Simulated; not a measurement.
**Fe3Ni2: one candidate of a structure search**

The task: take a trial cell of Fe3Ni2 to zero force and stress.

Method: DFT PBE, scalar-relativistic, plane waves, PAW.

## Step 1: The system as given

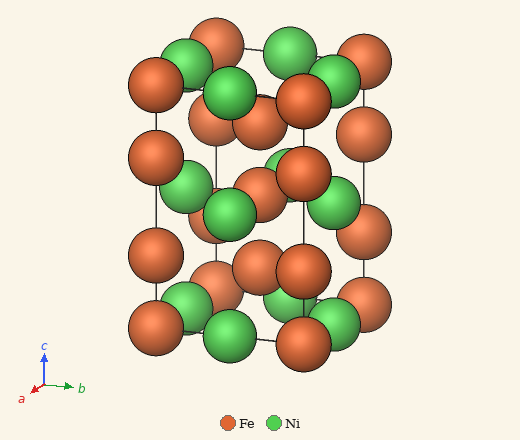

Start, viewed slightly off an axis; iron orange, nickel green. Atoms on the faces are drawn again on the opposite ones. The cell drawn here is the conventional one.

Coordinates:

```xyz
5
Lattice="-2.1184 2.1184 3.3510 2.1184 -2.1184 3.3510 2.1184 2.1184 -3.3510" Properties=species:S:1:pos:R:3 pbc="T T T"
Fe    0.0000    0.0000    0.0000
Fe    0.0000    0.0000    2.0051
Fe    0.0000    0.0000    4.6968
Ni    0.0000    2.1184    0.0000
Ni    2.1184    0.0000    0.0000
```

Recipe of the guess: random cell by space group and Wyckoff sites (I4/mmm, No. 139). The dimensions are guesses.

## Step 2: The guess as it stands, on a coarse mesh

input.yaml

```yaml
crystal:
  lattice:
    - [-2.11840113, 2.11840113, 3.35096655]
    - [2.11840113, -2.11840113, 3.35096655]
    - [2.11840113, 2.11840113, -3.35096655]
  atoms:
    - { symbol: Fe, position: [0.0, 0.0, 0.0], spin: -4.0 }
    - { symbol: Fe, position: [0.2991897, 0.2991897, 0.0], spin: -4.0 }
    - { symbol: Fe, position: [0.7008103, 0.7008103, 0.0], spin: -4.0 }
    - { symbol: Ni, position: [0.5, 0.0, 0.5], spin: 2.0 }
    - { symbol: Ni, position: [0.0, 0.5, 0.5], spin: -2.0 }
basis:
  ecutwfc: 420
kpoints:
  mp_grid: { grid: [6, 6, 6] }
hamiltonian:
  xc: pbe
scf:
  occupations: { method: gaussian, width: 0.1 }
  lower_state_search: "off"
output:
  forces: true
  stress: true
  eigenvalues: true
  populations: true
magnetization:
  spin_polarized: true
```

Launch:

```console
> dft run input.yaml --threads 4 --pin off --max-ram 8192MiB --backend cpu --events-out ev --progress --plain --runs-dir out
```

What it wrote, cut to the lines that bear on the results:

```text
[...]
SCF converged after 24 iterations
Magnetization: -7.5878 μB (38.2061 up, 45.7939 down)
Absolute magnetization: 8.0162 μB (∫|ρ↑−ρ↓|, with the PAW one-centre terms)
Spin contamination: 0.1889 ħ² per cell (⟨S²⟩ above its minimum at these occupations)
Per-site moments (μB) at R_I (Å): [(-1.6955833316372226, 0.8271241083637414), (-2.28460425188632, 0.8271241083637414), (-2.2846042518863205, 0.8271241083637415), (-0.5006083007928127, 0.8738404661250001), (-0.5006221545754846, 0.8738404661250001)]
Free energy (F): -25116.215119 eV
[...]
E sigma→0 (E₀):  -25116.194119 eV
Entropy (-TS):   -0.041999 eV (-8.400 meV/atom)
Fermi energy:    17.115548 eV
[...]
--- Forces (eV/Å), atoms counted from 1 ---
  atom   1  Fe     0.00000000     0.00000000    -0.00000000
  atom   2  Fe     0.00000000     0.00000000     2.89114018
  atom   3  Fe     0.00000000     0.00000000    -2.89114018
  atom   4  Ni     0.00000000     0.00000000     0.00000000
  atom   5  Ni     0.00000000     0.00000000     0.00000000
[...]
--- Stress (GPa, compression-positive) ---
       15.448063       0.000000       0.000000
        0.000000      15.448219       0.000000
        0.000000       0.000000      26.006587
  P = ⅓ Tr σ = 18.9676 GPa (189.676 kbar)
--- Band table (eV; the first three rows and the last of 92) ---
[...]
--- Löwdin populations: 5 sites ---
  site symbol       q [e]    m [muB]
     0     Fe     15.9695    -1.8138
     1     Fe     15.7358    -2.5248
     2     Fe     15.7358    -2.5248
     3     Ni     17.7861    -0.4500
     4     Ni     17.7861    -0.4500
  spilling = 0.011747 (of n_electrons = 84.000000)
```

Run time: 13 s. Hardware: 4 threads of Arm Neoverse V2, shared host; peak memory 0.58 GiB.

Per atom:

| atom | moment in the atom's sphere (μB) | Löwdin electrons |
| --- | --- | --- |
| Fe1 | -1.70 | 15.97 |
| Fe2 | -2.28 | 15.74 |
| Fe3 | -2.28 | 15.74 |
| Ni4 | -0.50 | 17.79 |
| Ni5 | -0.50 | 17.79 |

The Löwdin counts miss 0.99 of the 84 electrons, which the atomic orbitals do not span, so they are no charges.

Read-out: pressure 19.0 GPa, largest force 2.89 eV/Å, gap on this mesh none (metal). A guess like this is first relaxed loosely on the coarse mesh.

## Step 3: Coarse relaxation

input.yaml, as its differences from that of step 2:

```diff
@@ -27 +27,6 @@
   spin_polarized: true
+relax:
+  adjacent_minimum: "off"
+  f_tol: 0.04
+  max_steps: 70
+  cell: { stress_tol: 0.4 }
```

Launch:

```console
> dft run input.yaml --threads 4 --pin off --max-ram 8192MiB --backend cpu --events-out ev --progress --plain --runs-dir out
```

What it wrote:

```text
Warning: RAYON_NUM_THREADS=4 ignored (pool sized by the plan → 4); use --threads N
Engine: dft, aarch64-unknown-linux-gnu
Pseudopotentials: kind: paw
Pseudopotential: Fe, paw, valence charge 16, recommended cutoff 420 eV (normal), Fe.paw
Pseudopotential: Ni, paw, valence charge 18, recommended cutoff 420 eV (normal), Ni.paw
Functional definition: PBE
  parameter kappa = 0.804
  parameter beta = 0.06672455060314922
  exchange = pbe_x(kappa = kappa, mu = beta*pi^2/3)
  correlation = pbe_c(beta = beta)
Crystal: 5 atoms, lattice volume = 60.152 Å³
Basis set: ecut = 420 eV, 1195 PW (Γ), exchange–correlation on 64×64×64 points (8 copies of the dense FFT grid, shifted against one another)
Bands: 60, of which v1, the nominal top of the filled ones, is band 42 counted from 1 (41 counted from 0)
Symmetry: 8 space group operations
Space group: Immm (ITA 71), of the structure as read, at distance tolerance 3.9e-5 Å
Magnetic group: BNS 71.533 (UNI 631), of the structure as read, at distance tolerance 3.9e-5 Å
k-points: 46 of 216
Non-local potential: Fe, projectors of the file, l = 0: 3, l = 1: 2, l = 2: 3, l = 3: 1
Non-local potential: Ni, projectors of the file, l = 0: 3, l = 1: 2, l = 2: 3, l = 3: 1
PAW form: soft (Blöchl's): semilocal exchange-correlation on the pseudo side does not see the compensation charge
PAW one-centre angular grid: Fe, 590 points (default); XC on 64 Gauss nodes
PAW one-centre angular grid: Ni, 590 points (default); XC on 64 Gauss nodes
Initial density: superposition of atomic densities (chi_scale 0.1, normalization cell)
Starting moments: Σ|m| = 16 μB on 5 of 5 sites
Initial wavefunctions: pseudopotential atomic-orbital guess
Functional: x = pbe(κ = 0.804, μ = 0.2195149727645171), c = pbe(β = 0.06672455060314922)
SCF iter   1: F=—  HF=-25115.987373 eV  |F-HF|=—  |Δ(HF+E_count)|=         —  Δρ=1.75e-1 (↑1.74e-1 ↓1.75e-1)  dr2=2.62e1  dr2_m=1.18e1  M=-9.818 μB ∫|m|=10.545 μB  β_m=0.30  ethr=3.10e-3  ⟨swp⟩=5.5  Hψ=18357  notcnv=0  defer=56
preconditioner: auto → Kerker (q_TF=auto, 2.884 Å⁻¹)  [metal: Δε(μ)=0.010 eV  Ē_g=10.493 eV  σ=0.100 eV  W_gap=0.05  n_scr=22 (ndim 8)  ℏωp=31.8 eV  f_vac=0.000  D(μ)=3.43/eV (n_scr^D=34)]
spin=Collinear: Kerker preconditioning applied to the charge; magnetization (m = ρ↑ − ρ↓) channel mixes plain (no charge-response kernel on spin).
SCF iter   2: F=—  HF=-25116.295156 eV  |F-HF|=—  |Δ(HF+E_count)|=   3.08e-1  Δρ=2.27e-1 (↑2.27e-1 ↓1.46e-1)  dr2=3.81e1  dr2_m=9.89e0  M=-6.593 μB ∫|m|=9.498 μB  β_m=0.30  ethr=3.10e-3  ⟨swp⟩=3.1  Hψ=11085  notcnv=0  defer=737
SCF iter   3: F=—  HF=-25115.088675 eV  |F-HF|=—  |Δ(HF+E_count)|=    1.21e0  Δρ=1.66e-1 (↑8.23e-2 ↓1.66e-1)  dr2=7.56e0  dr2_m=7.76e0  M=-9.899 μB ∫|m|=10.573 μB  β_m=0.30  ethr=3.10e-3  ⟨swp⟩=3.1  Hψ=9770  notcnv=0  defer=754
Mixer restart at iter 3: flushing history
spin-set hold released at iteration 3 (the charge has settled, or the pull on large starting moments outlasts its swing): the magnetisation degrees of freedom join the quasi-Newton model from the next iteration; the mixer history was flushed
SCF iter   4: F=—  HF=-25115.937988 eV  |F-HF|=—  |Δ(HF+E_count)|=   8.49e-1  Δρ=1.80e-1 (↑1.80e-1 ↓1.05e-1)  dr2=2.24e1  dr2_m=5.77e0  M=-7.172 μB ∫|m|=9.451 μB  β_m=0.31  ethr=3.10e-3  ⟨swp⟩=3.0  Hψ=9179  notcnv=0  defer=734
SCF iter   5: F=—  HF=-25116.850610 eV  |F-HF|=—  |Δ(HF+E_count)|=   9.13e-1  Δρ=1.63e-1 (↑7.42e-2 ↓1.63e-1)  dr2=1.94e1  dr2_m=3.78e0  M=-9.769 μB ∫|m|=10.223 μB  β_m=0.09  ethr=3.10e-3  ⟨swp⟩=3.1  Hψ=11748  notcnv=0  defer=736
SCF iter   6: F=—  HF=-25115.921273 eV  |F-HF|=—  |Δ(HF+E_count)|=   9.29e-1  Δρ=1.05e-1 (↑2.99e-2 ↓1.05e-1)  dr2=4.12e0  dr2_m=2.26e0  M=-9.150 μB ∫|m|=9.554 μB  β_m=0.11  ethr=3.10e-3  ⟨swp⟩=2.2  Hψ=7625  notcnv=0  defer=741
SCF iter   7: F=—  HF=-25116.098372 eV  |F-HF|=—  |Δ(HF+E_count)|=   1.77e-1  Δρ=6.37e-2 (↑1.20e-2 ↓6.37e-2)  dr2=1.63e0  dr2_m=7.35e-1  M=-8.385 μB ∫|m|=8.826 μB  β_m=0.59  ethr=3.10e-3  ⟨swp⟩=2.0  Hψ=6328  notcnv=0  defer=741
SCF iter   8: F=—  HF=-25116.163387 eV  |F-HF|=—  |Δ(HF+E_count)|=   6.50e-2  Δρ=2.44e-2 (↑2.44e-2 ↓2.14e-2)  dr2=6.87e-2  dr2_m=2.54e-1  M=-7.725 μB ∫|m|=8.184 μB  β_m=0.62  ethr=1.94e-3  ⟨swp⟩=2.3  Hψ=6506  notcnv=0  defer=741
SCF iter   9: F=—  HF=-25116.281787 eV  |F-HF|=—  |Δ(HF+E_count)|=   1.18e-1  Δρ=3.58e-2 (↑3.58e-2 ↓2.94e-2)  dr2=2.02e0  dr2_m=1.52e-1  M=-7.106 μB ∫|m|=7.588 μB  β_m=0.62  ethr=8.18e-5  ⟨swp⟩=2.5  Hψ=9913  notcnv=0  defer=746
SCF iter  10: F=—  HF=-25116.253941 eV  |F-HF|=—  |Δ(HF+E_count)|=   2.78e-2  Δρ=2.71e-2 (↑2.71e-2 ↓1.76e-2)  dr2=9.95e-1  dr2_m=4.14e-2  M=-7.368 μB ∫|m|=7.797 μB  β_m=0.55  ethr=8.18e-5  ⟨swp⟩=2.3  Hψ=8906  notcnv=0  defer=755
SCF iter  11: F=—  HF=-25116.215005 eV  |F-HF|=—  |Δ(HF+E_count)|=   3.89e-2  Δρ=1.19e-2 (↑1.04e-2 ↓1.19e-2)  dr2=1.99e-1  dr2_m=1.99e-2  M=-7.286 μB ∫|m|=7.712 μB  β_m=0.70  ethr=8.18e-5  ⟨swp⟩=2.0  Hψ=7460  notcnv=0  defer=762
SCF iter  12: F=—  HF=-25116.210468 eV  |F-HF|=—  |Δ(HF+E_count)|=   4.54e-3  Δρ=9.16e-3 (↑6.59e-3 ↓9.16e-3)  dr2=6.04e-2  dr2_m=2.05e-2  M=-7.300 μB ∫|m|=7.721 μB  β_m=0.73  ethr=8.18e-5  ⟨swp⟩=2.0  Hψ=5461  notcnv=0  defer=757
SCF iter  13: F=—  HF=-25116.214168 eV  |F-HF|=—  |Δ(HF+E_count)|=   3.70e-3  Δρ=7.66e-3 (↑7.66e-3 ↓7.57e-3)  dr2=5.46e-2  dr2_m=1.74e-2  M=-7.289 μB ∫|m|=7.699 μB  β_m=0.87  ethr=7.19e-5  ⟨swp⟩=2.0  Hψ=6178  notcnv=0  defer=757
SCF iter  14: F=—  HF=-25116.215221 eV  |F-HF|=—  |Δ(HF+E_count)|=   1.05e-3  Δρ=5.12e-3 (↑4.12e-3 ↓5.12e-3)  dr2=1.74e-2  dr2_m=5.48e-3  M=-7.340 μB ∫|m|=7.755 μB  β_m=0.71  ethr=6.50e-5  ⟨swp⟩=1.9  Hψ=5561  notcnv=0  defer=757
SCF iter  15: F=—  HF=-25116.215427 eV  |F-HF|=—  |Δ(HF+E_count)|=   2.06e-4  Δρ=5.26e-3 (↑5.26e-3 ↓2.06e-3)  dr2=2.33e-2  dr2_m=2.49e-3  M=-7.425 μB ∫|m|=7.846 μB  β_m=0.70  ethr=2.07e-5  ⟨swp⟩=2.0  Hψ=8181  notcnv=0  defer=757
SCF iter  16: F=—  HF=-25116.215505 eV  |F-HF|=—  |Δ(HF+E_count)|=   7.76e-5  Δρ=3.79e-3 (↑3.79e-3 ↓1.65e-3)  dr2=1.39e-2  dr2_m=9.73e-4  M=-7.481 μB ∫|m|=7.905 μB  β_m=0.85  ethr=2.07e-5  ⟨swp⟩=1.0  Hψ=5396  notcnv=0  defer=757
SCF iter  17: F=—  HF=-25116.216645 eV  |F-HF|=—  |Δ(HF+E_count)|=   1.14e-3  Δρ=5.72e-3 (↑5.72e-3 ↓2.64e-3)  dr2=3.36e-2  dr2_m=1.62e-3  M=-7.513 μB ∫|m|=7.938 μB  β_m=0.57  ethr=1.66e-5  ⟨swp⟩=2.0  Hψ=5962  notcnv=0  defer=757  recentre
SCF iter  18: F=—  HF=-25116.215182 eV  |F-HF|=—  |Δ(HF+E_count)|=   1.46e-3  Δρ=2.07e-3 (↑2.07e-3 ↓9.22e-4)  dr2=3.88e-3  dr2_m=3.52e-4  M=-7.527 μB ∫|m|=7.952 μB  β_m=0.53  ethr=1.66e-5  ⟨swp⟩=1.8  Hψ=5747  notcnv=0  defer=757
SCF iter  19: F=—  HF=-25116.215101 eV  |F-HF|=—  |Δ(HF+E_count)|=   8.06e-5  Δρ=5.66e-4 (↑5.66e-4 ↓2.77e-4)  dr2=2.85e-4  dr2_m=3.36e-5  M=-7.565 μB ∫|m|=7.992 μB  β_m=0.76  ethr=4.62e-6  ⟨swp⟩=1.0  Hψ=4880  notcnv=0  defer=757
SCF iter  20: F=—  HF=-25116.215110 eV  |F-HF|=—  |Δ(HF+E_count)|=   8.20e-6  Δρ=2.61e-4 (↑2.61e-4 ↓8.42e-5)  dr2=5.96e-5  dr2_m=5.05e-6  M=-7.581 μB ∫|m|=8.008 μB  β_m=0.71  ethr=3.39e-7  ⟨swp⟩=1.4  Hψ=4919  notcnv=0  defer=757
SCF iter  21: F=—  HF=-25116.215118 eV  |F-HF|=—  |Δ(HF+E_count)|=   8.88e-6  Δρ=3.22e-5 (↑3.22e-5 ↓1.41e-5)  dr2=7.04e-7  dr2_m=1.52e-7  M=-7.587 μB ∫|m|=8.014 μB  β_m=0.85  ethr=7.10e-8  ⟨swp⟩=1.1  Hψ=4803  notcnv=0  defer=757
SCF iter  22: F=—  HF=-25116.215119 eV  |F-HF|=—  |Δ(HF+E_count)|=   1.39e-7  Δρ=1.75e-5 (↑1.75e-5 ↓1.50e-5)  dr2=3.08e-7  dr2_m=5.63e-8  M=-7.587 μB ∫|m|=8.014 μB  β_m=0.93  ethr=8.38e-10  ⟨swp⟩=2.0  Hψ=6927  notcnv=0  defer=757
SCF iter  23: F=—  HF=-25116.215119 eV  |F-HF|=—  |Δ(HF+E_count)|=   4.28e-8  Δρ=2.27e-5 (↑2.27e-5 ↓1.92e-5)  dr2=7.33e-7  dr2_m=5.04e-8  M=-7.588 μB ∫|m|=8.015 μB  β_m=0.68  ethr=3.66e-10  ⟨swp⟩=2.0  Hψ=7714  notcnv=0  defer=757
SCF iter  24: F=-25116.215119 eV  HF=-25116.215119 eV  |F-HF|=6.65e-8  |Δ(HF+E_count)|=   4.42e-8  Δρ=8.63e-6 (↑8.63e-6 ↓4.29e-6)  dr2=7.03e-8  dr2_m=6.71e-9  M=-7.588 μB ∫|m|=8.015 μB  ethr=1.19e-10  ⟨swp⟩=9.5  Hψ=28517  notcnv=0
SCF 1 converged in 24 iterations: F = -25116.215119 eV  dr2 = 7.03e-8
relax step   1: F+E_penalty+E_count = -25116.21511853 eV  Δ(F+E_penalty+E_count) = +0.000e0 eV  max|allowed force component| = 2.891e0 eV/Å  Δτ_max = 0.0000 Å  P = +18.968 GPa  Ω = 60.152 Å³  (24 SCF iters, dr2 threshold 1.00e-7 eV, accepted)
[... 29 lines left out ...]
relax step   2: F+E_penalty+E_count = -25116.96028590 eV  Δ(F+E_penalty+E_count) = -7.452e-1 eV  max|allowed force component| = 1.851e0 eV/Å  Δτ_max = 0.0822 Å  P = +9.975 GPa  Ω = 64.067 Å³  energy of the carried Pulay correction = -2.841e-3 eV  (18 SCF iters, dr2 threshold 5.00e-7 eV, accepted)
[... 20 lines left out ...]
relax step   3: F+E_penalty+E_count = -25117.34570364 eV  Δ(F+E_penalty+E_count) = -3.854e-1 eV  max|allowed force component| = 7.046e-2 eV/Å  Δτ_max = 0.1365 Å  P = -0.643 GPa  Ω = 69.394 Å³  energy of the carried Pulay correction = -6.432e-3 eV  (14 SCF iters, dr2 threshold 5.00e-7 eV, accepted)
[... 15 lines left out ...]
relax step   4: F+E_penalty+E_count = -25117.34740553 eV  Δ(F+E_penalty+E_count) = -1.702e-3 eV  max|allowed force component| = 6.258e-3 eV/Å  Δτ_max = 0.0052 Å  P = -0.162 GPa  Ω = 69.084 Å³  energy of the carried Pulay correction = -6.231e-3 eV  (9 SCF iters, dr2 threshold 5.00e-7 eV, accepted)
[... 17 lines left out ...]
relax step   5: F+E_penalty+E_count = -25117.35864660 eV  Δ(F+E_penalty+E_count) = -1.124e-2 eV  max|allowed force component| = 6.394e-3 eV/Å  Δτ_max = 0.0000 Å  P = +0.227 GPa  Ω = 69.084 Å³  stress off target by 3.04e-1 GPa  SCF on the basis re-selected at this cell (its energy is not comparable with the rows above)  (11 SCF iters)
basis re-selected at this cell: Δ(F+E_penalty+E_count) = -1.124e-2 eV, ΔP = +0.390 GPa vs the last step (what re-selecting the basis moved, of the pressure what is left beyond the Pulay correction that the steps carried, after the strain that the cell walked since its last selection, with what the two solves' SCF thresholds leave and, on support functions, any second-order correction that the steps lacked; it is no measure of the basis error at this ecutwfc). This SCF's stress stands 3.04e-1 GPa from its target on what of the cell is left free (relax.cell.stress_tol is 4.00e-1 GPa) and its largest allowed force component is 6.39e-3 eV/Å (relax.f_tol is 4.00e-2 eV/Å): within both
SCF converged after 11 iterations
Magnetization: -9.9987 μB (37.0007 up, 46.9993 down)
Absolute magnetization: 10.5324 μB (∫|ρ↑−ρ↓|, with the PAW one-centre terms)
Spin contamination: 0.1987 ħ² per cell (⟨S²⟩ above its minimum at these occupations)
Per-site moments (μB) at R_I (Å): [(-2.5457697903177854, 0.91281196617785), (-2.868733019514407, 0.9632344126621852), (-2.868733019514408, 0.9632344126621858), (-0.8065139420408175, 0.91281196617785), (-0.8065138414219112, 0.9128131748926749)]
Free energy (F): -25117.358647 eV
Harris-Foulkes:  -25117.358647 eV  (|F-HF|=2.01e-9)
Internal energy: -25117.331183 eV  (E = F + TS)
E sigma→0 (E₀):  -25117.344915 eV
Entropy (-TS):   -0.027463 eV (-5.493 meV/atom)
Fermi energy:    14.464571 eV
--- Per-component energies (eV) ---
  E_band       = -1544.118246
  E_kinetic    = 1607.384532
  E_local      = -15366.021834  (includes V_loc(G=0)·N_el)
  E_nonlocal   = 1946.124621
  E_hartree    = 6451.146299
  E_xc         = -516.200871
  E_vxc        = -664.472651  (∫ρ·V_xc dr)
  E_paw        = -7371.605131  (= ΣΔE_a)
  E_vpaw       = -1969.429142  (= ΣTr[D̂ρ^β])
  E_aug_tail   = 0.003394  (compensation charges beyond the density's cutoff)
  E_ewald      = -11868.162194
  E_smearing   = -0.027463  (= −TS)
  E_closure    = -0.000000  (closes the sum)
  Σ components = -25117.358647   (vs F -25117.358647, Δ=0.00e0)
--- Forces (eV/Å), atoms counted from 1 ---
  atom   1  Fe     0.00000000     0.00000000     0.00000000
  atom   2  Fe    -0.00000000     0.00000000    -0.00639369
  atom   3  Fe     0.00000000    -0.00000000     0.00639369
  atom   4  Ni     0.00000000     0.00000000     0.00000000
  atom   5  Ni    -0.00000000    -0.00000000     0.00000000
  max |Σ_I F_I| component: 1.16e-28 eV/Å
--- Stress (GPa, compression-positive) ---
        0.303522      -0.000000      -0.000000
       -0.000000       0.303862       0.000000
       -0.000000       0.000000       0.074952
  P = ⅓ Tr σ = 0.2274 GPa (2.274 kbar)
--- Band table (eV; the first three rows and the last of 92) ---
  k-point 0 ↑: bands = ["-88.2187", "-88.2174", "-70.9741", "-70.9437", "-70.7785", "-48.8093", "-48.8093", "-48.6115", "-48.6115", "-48.4990", "-48.4990", "-37.1908", "-37.1196", "-37.0834", "-37.0834", "-37.0681", "-37.0681", "-36.9490", "-36.9490", "-36.7496", "6.6955", "10.9311", "11.3901", "11.4662", "11.7063", "11.7063", "11.9758", "12.8291", "12.8291", "13.0292", "13.1972", "13.1972", "13.3709", "13.4598", "13.7131", "13.8998", "14.2663", "14.9591", "14.9591", "15.1027", "15.5450", "15.6402", "16.1500", "16.2428", "16.3722", "16.3722", "18.8448", "18.8448", "19.6080", "20.7261", "21.1364", "21.1544", "21.3880", "21.3880", "21.6068", "21.6069", "21.8581", "23.6458", "27.4786", "28.6049"]
[... 3 lines left out ...]
--- Relaxed structure (4 steps of the walk, 4 accepted, 1 SCFs on fresh bases) ---
  F+E_penalty+E_count = -25117.35864660 eV   max|allowed force component| = 6.394e-3 eV/Å   (the final SCF, on the basis selected at the relaxed cell)
  cell:  # Å, volume = 69.0836 Å³
    - [-2.2128804239822424, 2.2128774937644846, 3.526950596636205]
    - [2.2128804239822424, -2.2128774937644846, 3.526950596636205]
    - [2.2128804239822424, 2.2128774937644846, -3.526950596636205]
  atoms:
    - { symbol: Fe, position: [2.5883927071381944e-20, 2.5883927071381944e-20, 0.0] }
    - { symbol: Fe, position: [0.33103862156348257, 0.33103862156348257, 0.0] }
    - { symbol: Fe, position: [0.6689613784365173, 0.6689613784365173, 0.0] }
    - { symbol: Ni, position: [0.5, 2.5883927071381944e-20, 0.5] }
    - { symbol: Ni, position: [2.5883927071381944e-20, 0.49999999999999994, 0.49999999999999994] }
--- Löwdin populations: 5 sites ---
  site symbol       q [e]    m [muB]
     0     Fe     15.9247    -2.7104
     1     Fe     15.7045    -3.0128
     2     Fe     15.7045    -3.0128
     3     Ni     17.8244    -0.7537
     4     Ni     17.8244    -0.7537
  spilling = 0.012114 (of n_electrons = 84.000000)
```

It took 42 s on 4 threads of Arm Neoverse V2, shared host; peak memory 0.64 GiB.

Relaxation path:

| step | E - E(step 1) (eV/cell) | largest force component (eV/Å) | pressure (GPa) | volume (Å³) |
| --- | --- | --- | --- | --- |
| 1 | 0.0000 | 2.8911 | 18.97 | 60.15 |
| 2 | -0.7452 | 1.8507 | 9.98 | 64.07 |
| 3 | -1.1306 | 0.0705 | -0.64 | 69.39 |
| 4 | -1.1323 | 0.0063 | -0.16 | 69.08 |
| 5 | -1.1435 | 0.0064 | 0.23 | 69.08 |

Step 1 is the start. Step 5 repeats the geometry before it on a plane-wave basis chosen anew for that cell, so its energy need not be comparable with the rows above.

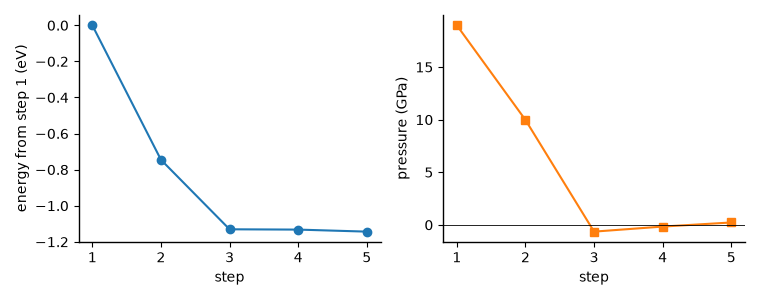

Energy and pressure along the relaxation.

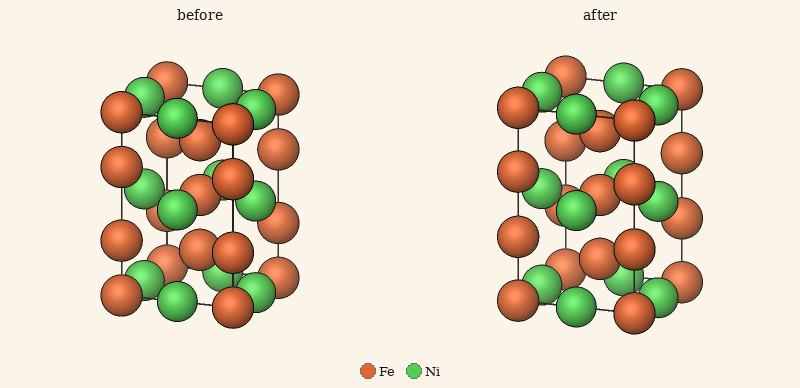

The structure before (left) and after (right) the relaxation, drawn at the same scale.

Lengths and angles in the start's conventional setting:

|  | before | after | change |
| --- | --- | --- | --- |
| a (Å) | 4.237 | 4.426 | +4.5 % |
| b (Å) | 4.237 | 4.426 | +4.5 % |
| c (Å) | 6.702 | 7.054 | +5.3 % |
| volume (Å³/atom) | 12.03 | 13.82 | +14.8 % |
| shortest distance (Å) | 2.005 | 2.213 | +10.4 % |
| space group (0.01 Å) | I4/mmm | I4/mmm | same |

Per atom:

| atom | moment in the atom's sphere (μB) | Löwdin electrons |
| --- | --- | --- |
| Fe1 | -2.55 | 15.92 |
| Fe2 | -2.87 | 15.70 |
| Fe3 | -2.87 | 15.70 |
| Ni4 | -0.81 | 17.82 |
| Ni5 | -0.81 | 17.82 |

The Löwdin counts miss 1.02 of the 84 electrons, which the atomic orbitals do not span, so they are no charges.

[end of part 1 of 2]
